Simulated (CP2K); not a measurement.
**C2H5FSi (SMILES F/C=C/[SiH3]) at GFN2-xTB**

Aim: the vertical ionisation energy of C2H5FSi at GFN2-xTB, from 2 runs. 

The calculation is run with CP2K 2026.2.

2 further runs of the same task are left out: 1 that didn't finish, 1 set aside as unsound or not needed.

### 1 The structure to begin with

C2H5FSi: 9 atoms, total charge 0, spin state singlet. SMILES: `F/C=C/[SiH3]`. Geometry: relaxed at PBE0-D4/def2-TZVP.

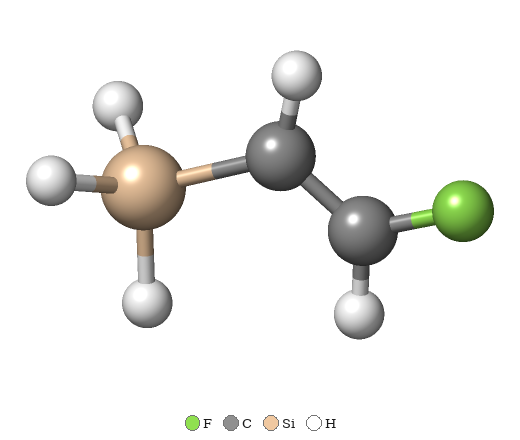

The structure, seen from a chosen angle (fluorine green, carbon grey, silicon light orange, hydrogen white).

### 2 A single-point energy at GFN2-xTB

File job.inp:

```
&FORCE_EVAL
   METHOD QUICKSTEP
   &DFT
      CHARGE 0
      MULTIPLICITY 1
      &QS
         METHOD XTB
         EPS_DEFAULT 1.0E-10
         &XTB
            GFN_TYPE TBLITE
            &TBLITE
               METHOD GFN2
            &END TBLITE
            CHECK_ATOMIC_CHARGES F
         &END XTB
      &END QS
      ! no periodic images
      &POISSON
         PERIODIC NONE
         POISSON_SOLVER ANALYTIC
      &END POISSON
      ! SCF settings
      &SCF
         SCF_GUESS ATOMIC
         EPS_SCF 1.0E-07
         MAX_SCF 150
         ADDED_MOS 4
         &DIAGONALIZATION
            ALGORITHM STANDARD
         &END DIAGONALIZATION
         &MIXING
            METHOD DIRECT_P_MIXING
            ALPHA 0.4
         &END MIXING
      &END SCF
      ! extra output
      &PRINT
         &MOMENTS
            PERIODIC F
            REFERENCE COM
            MAX_MOMENT 1
         &END MOMENTS
         &MO ON
            ENERGIES T
            OCCUPATION_NUMBERS T
            NDIGITS 6
            &EACH
               QS_SCF 0
            &END EACH
            ADD_LAST NUMERIC
         &END MO
         &HIRSHFELD OFF
         &END HIRSHFELD
      &END PRINT
   &END DFT
   ! atoms, cell and kinds
   &SUBSYS
      &CELL
         ABC [angstrom] 15.1 16.7 15.2
         PERIODIC NONE
      &END CELL
      &COORD
         SCALED T
         F    0.39723179   0.64199102   0.53331250
         C    0.44237086   0.58175749   0.49683882
         C    0.45837086   0.51378743   0.53847697
         Si   0.52133775   0.43205689   0.48493750
         H    0.46317219   0.59640419   0.43038487
         H    0.43324503   0.50769162   0.60516776
         H    0.60276821   0.41285928   0.53570724
         H    0.46698013   0.35800898   0.47918750
         H    0.54639735   0.45824850   0.39483224
      &END COORD
   &END SUBSYS
&END FORCE_EVAL

&GLOBAL
   PROJECT_NAME job
   RUN_TYPE ENERGY
   PRINT_LEVEL MEDIUM
&END GLOBAL
```

On the command line:

```console
$ OMP_NUM_THREADS=1 cp2k.psmp -i job.inp -o job.out
```

Log, shortened:

```text
CP2K| version string:                                       CP2K version 2026.2
[...]
 GLOBAL| Method name                                                        CP2K
[...]
 GLOBAL| Run type                                                         ENERGY
[...]
                             - Atoms:                                          9
[...]
                             - Spherical basis functions:                     26
[...]
 Number of electrons:                                                         24
[...]
  *** SCF run converged in    17 steps ***
[...]
  Fermi energy:                                                -0.27690812992259
[...]
 TB_DIPOLE| Moment [Debye]          1.08202620      -1.85590905      -0.60315819
 TB_DIPOLE| Derivative [a.u.]       0.00000000       0.00000000       0.00000000
[...]
 ENERGY| Total FORCE_EVAL ( QS ) energy [hartree]            -13.252732489855571
[...]
```

Run time: 1.1 s. Hardware: 1 thread of Intel Xeon at 2.70GHz, shared host; peak memory 0.19 GiB.

### 3 The doublet cation, same level

File molecule.inp:

```
&GLOBAL
   PROJECT molecule
   RUN_TYPE ENERGY
   PRINT_LEVEL MEDIUM
&END GLOBAL

&FORCE_EVAL
   METHOD QS
   &DFT
      CHARGE 1
      MULTIPLICITY 2
      UNRESTRICTED_KOHN_SHAM T
      # Quickstep
      &QS
         METHOD XTB
         EPS_DEFAULT 1.0E-10
         &XTB
            GFN_TYPE TBLITE
            &TBLITE
               METHOD GFN2
            &END TBLITE
            CHECK_ATOMIC_CHARGES F
         &END XTB
      &END QS
      # no periodic images
      &POISSON
         PERIODIC NONE
         POISSON_SOLVER ANALYTIC
      &END POISSON
      &SCF
         SCF_GUESS ATOMIC
         EPS_SCF 1.0E-07
         MAX_SCF 150
         ADDED_MOS 4
         &DIAGONALIZATION
            ALGORITHM STANDARD
         &END DIAGONALIZATION
         &MIXING
            METHOD DIRECT_P_MIXING
            ALPHA 0.4
         &END MIXING
         &SMEAR ON
            METHOD FERMI_DIRAC
            ELECTRONIC_TEMPERATURE [K] 300
            FIXED_MAGNETIC_MOMENT 1.0
         &END SMEAR
      &END SCF
      &PRINT
         &MOMENTS
            PERIODIC F
            REFERENCE COM
            MAX_MOMENT 1
         &END MOMENTS
         &MO ON
            ENERGIES T
            OCCUPATION_NUMBERS T
            NDIGITS 6
            &EACH
               QS_SCF 0
            &END EACH
            ADD_LAST NUMERIC
         &END MO
         &HIRSHFELD OFF
         &END HIRSHFELD
      &END PRINT
   &END DFT
   # atoms, cell and kinds
   &SUBSYS
      &CELL
         ABC 15.1 16.7 15.2
         PERIODIC NONE
      &END CELL
      &COORD
         SCALED T
         F    0.39723179   0.64199102   0.53331250
         C    0.44237086   0.58175749   0.49683882
         C    0.45837086   0.51378743   0.53847697
         Si   0.52133775   0.43205689   0.48493750
         H    0.46317219   0.59640419   0.43038487
         H    0.43324503   0.50769162   0.60516776
         H    0.60276821   0.41285928   0.53570724
         H    0.46698013   0.35800898   0.47918750
         H    0.54639735   0.45824850   0.39483224
      &END COORD
   &END SUBSYS
&END FORCE_EVAL
```

On the command line:

```console
$ OMP_NUM_THREADS=1 cp2k.psmp -i molecule.inp -o molecule.out
```

Log, shortened:

```text
CP2K| version string:                                       CP2K version 2026.2
[...]
 GLOBAL| Method name                                                        CP2K
[...]
 GLOBAL| Run type                                                         ENERGY
[...]
                             - Atoms:                                          9
[...]
                             - Spherical basis functions:                     26
[...]
 Number of electrons:                                                         12
[...]
  *** SCF run converged in    34 steps ***
[...]
  Fermi energy:                                                -0.57079615626478
[...]
 TB_DIPOLE| Moment [Debye]          2.84365069      -5.33399698      -1.10102282
 TB_DIPOLE| Derivative [a.u.]       0.00000000       0.00000000       0.00000000
[...]
 ENERGY| Total FORCE_EVAL ( QS ) energy [hartree]            -12.728802574228592
[...]
```

Wall time 1.2 s (1 thread of Intel Xeon at 2.70GHz, shared host); peak memory 0.19 GiB.

### 4 Results

At GFN2-xTB:

| quantity | value |
| --- | --- |
| singlet C2H5FSi: total energy | -13.25273 Eh |
| singlet C2H5FSi: dipole moment (from atomic charges alone) | 2.23 D |
| singlet C2H5FSi: HOMO energy | -11.31 eV |
| singlet C2H5FSi: LUMO energy | -6.64 eV |
| singlet C2H5FSi: HOMO–LUMO gap | 4.67 eV |
| singlet C2H5FSi: dispersion energy | -11.78 kJ/mol |
| doublet cation: total energy | -12.72880 Eh |
| doublet cation: HOMO energy (highest over α and β) | -17.34 eV |
| doublet cation: LUMO energy (lowest over α and β) | -17.15 eV |
| doublet cation: dispersion energy | -8.78 kJ/mol |
| vertical ionisation energy (to the doublet cation) | 14.257 eV |

What this shows: The vertical ionisation energy comes to 14.26 eV (329 kcal/mol). xTB total energies overstate such differences by several eV unless an empirical shift is taken off; none is applied here. The dipole (singlet C2H5FSi) comes from point charges on the atoms alone, without atomic dipoles, so it is partial.
